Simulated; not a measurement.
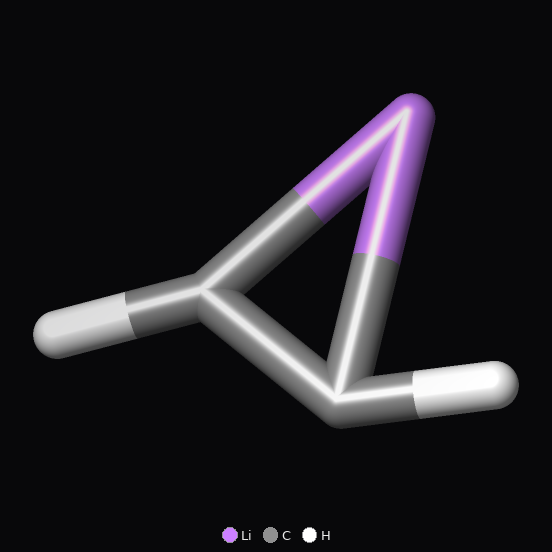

The picture shows a molecular structure as a stick model.

Charge 0, doublet. The geometry was computed by an optimisation with PBE0-D4/def2-TZVP. No frequency run is at hand to confirm it as a minimum.

Question: Which formula does it have?

Answer: C₂H₂Li, 5 atoms: 2 carbon, 2 hydrogen and 1 lithium.

Question: How many bonds of each kind are drawn?

Answer: 2 C–Li, 2 C–H, 1 C–C. Sticks follow a distance rule.

Question: Which point group does it belong to?

Answer: Cs.

Question: How many sets of symmetry-equivalent atoms are there?

Answer: 5: 1 Li, 1 C, 1 C, 1 H, 1 H.

More results for the same structure follow; atom numbers are the same in all pictures, views and colours differ.

**Shape**

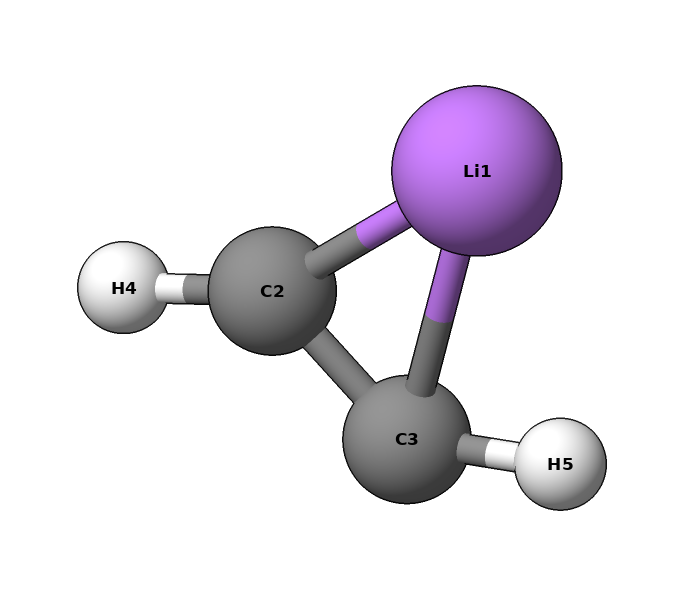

No frequency run is at hand to confirm it as a minimum.

Estimate the angles C2–Li1–C3, Li1–C2–C3, Li1–C2–H4, C3–C2–H4, Li1–C3–C2, Li1–C3–H5, C2–C3–H5.

```
    angle  degrees
C2–Li1–C3     36.9
Li1–C2–C3     81.1
Li1–C2–H4    152.1
 C3–C2–H4    126.8
Li1–C3–C2     62.0
Li1–C3–H5     72.6
 C2–C3–H5    134.6
```

**Electronic properties**

No frequency run is at hand to confirm it as a minimum. Level of theory: UKS PBE0-D4/def2-TZVPP.

Predict the main results.

- HOMO energy (Kohn–Sham orbital): −3.99 eV
- ⟨S²⟩ of the determinant: 0.756

**Charges**

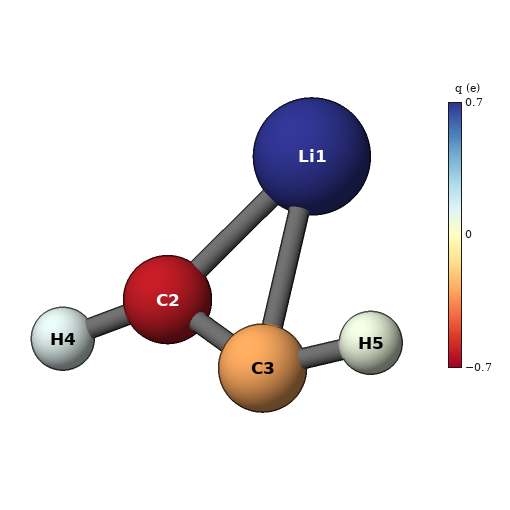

Atoms are coloured by their Mulliken charges. No frequency run is at hand to confirm it as a minimum. Level of theory: UKS PBE0-D4/def2-TZVP.

Give the Mulliken charges atom by atom.

| atom | value (e) |
| --- | --- |
| Li1 | 0.70 |
| C2 | −0.62 |
| C3 | −0.29 |
| H4 | 0.12 |
| H5 | 0.08 |

**Dipole moment**

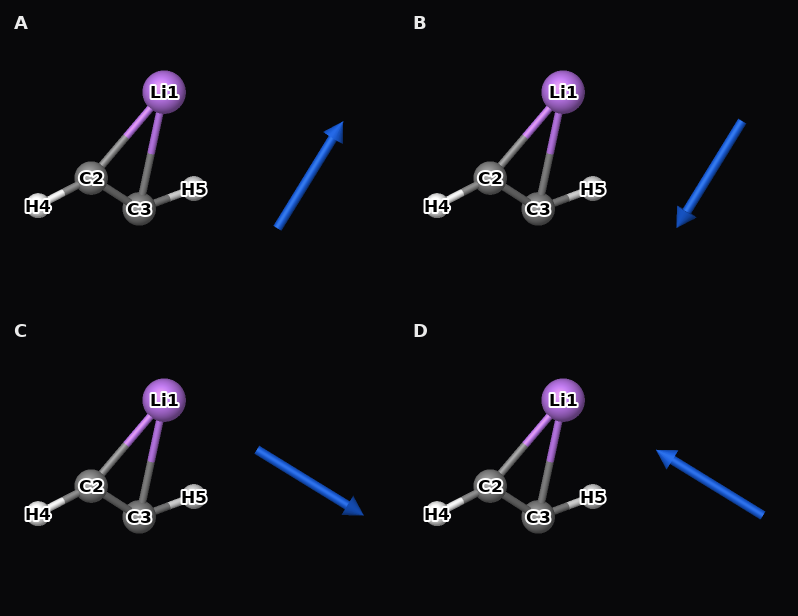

The same molecule four times, each with an arrow. No frequency run is at hand to confirm it as a minimum. Properties computed with UKS PBE0-D4/def2-TZVP.

Question: Which arrow points along the dipole moment, from the negative to the positive end?

Answer: A. The dipole moment is 5.41 D; it points from the side of H4 to the side of Li1 (the outermost atoms at the two ends).

Mulliken values depend strongly on the basis set and can even reverse the polarity of a bond.

Wall time of the runs with 5 atoms in the input: PBE0-D4/def2-TZVPP, 0.65 s; PBE0-D4/def2-TZVP, 3.8 s. They ran on 2 threads of AMD EPYC 9R45. Launch command: `dft run in.yaml --threads 2 --pin off --events-out ev --progress --plain --max-ram 4352MiB`. Each time covers all that its run computed. The hosts were shared, and the program was a development build.
